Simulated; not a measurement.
# 1T-CaBr₂ bilayer: electron bands

1T-CaBr₂ bilayer, a = 4.234 Å in the plane. The plot shows bands taken from an r²SCAN calculation by the program (a plane-wave cutoff of 500 eV and 12 × 12 × 1 k-points). Zero is the top of the valence band.

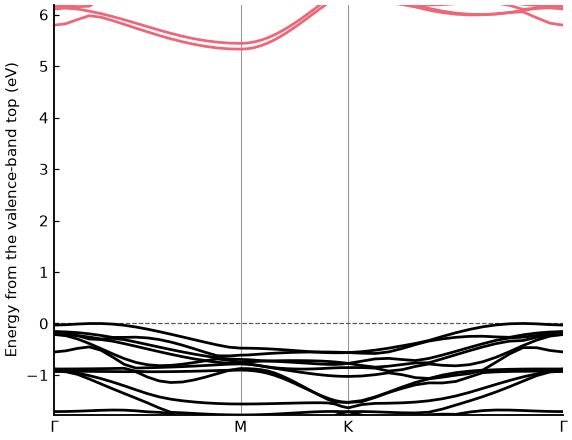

**Where on the path is the highest filled state?** Between Γ and K (about 19 % of the way from Γ). Another maximum, between Γ and M (about 25 % of the way from Γ), lies only 1 meV lower.

**Where does the lowest empty state lie?** At M.

**Is the gap on this path direct, and how large is it?** Indirect, 5.33 eV; the smallest vertical gap is 5.73 eV.

The run leaves out spin–orbit coupling, which splits some of these bands by up to a few tenths of an eV.

Cost of the run (SCF, bands and DOS, r2SCAN-D4, CaBr2, 6 atoms, k-mesh 12×12×1, cutoff 500 eV): 41 s of wall time on 4 threads of Arm Neoverse V1, shared host.
